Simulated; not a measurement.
# Bands of 1T-ZnBr₂ monolayer along high-symmetry lines

1T-ZnBr₂ monolayer; a = 3.587 Å in the plane. These bands were calculated with the PBE functional and spin–orbit coupling (a plane-wave cutoff of 420 eV and 12 × 12 × 1 k-points). Zero is the top of the valence band.

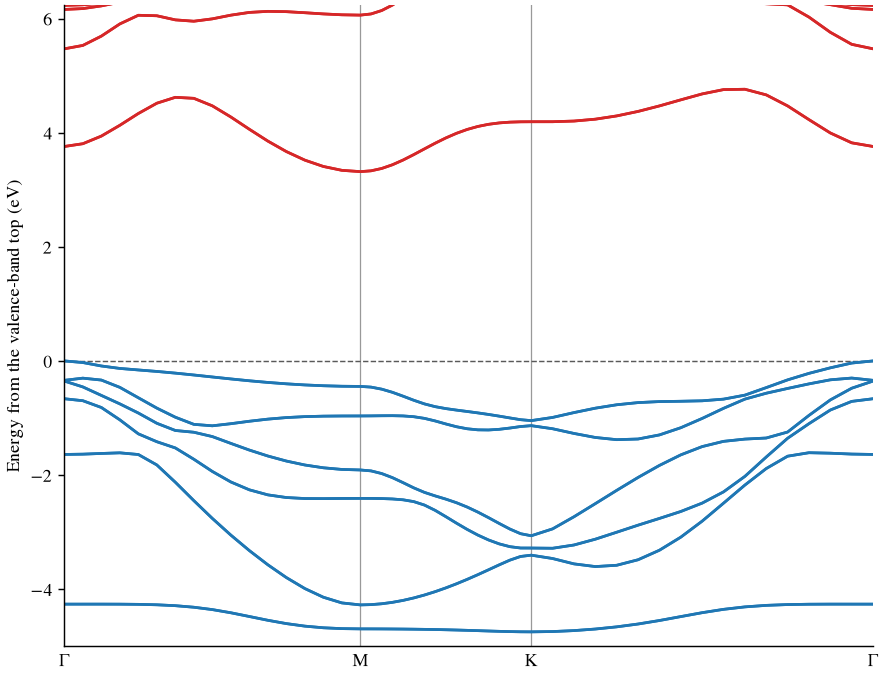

On the lines shown, the highest filled state is at Γ, the lowest empty one at M. That makes an indirect gap of 3.32 eV. Vertical transitions start at 3.76 eV, at Γ. The top valence bands (6 of them) reach down to −4.7 eV. PBE as a rule gives too small a gap, so the measured one is probably larger.

Measured cost: 30 s on 4 threads of Arm Neoverse V2, shared host (SCF and bands, PBE, spin-orbit, ZnBr2, 3 atoms, k-mesh 12×12×1, cutoff 420 eV).
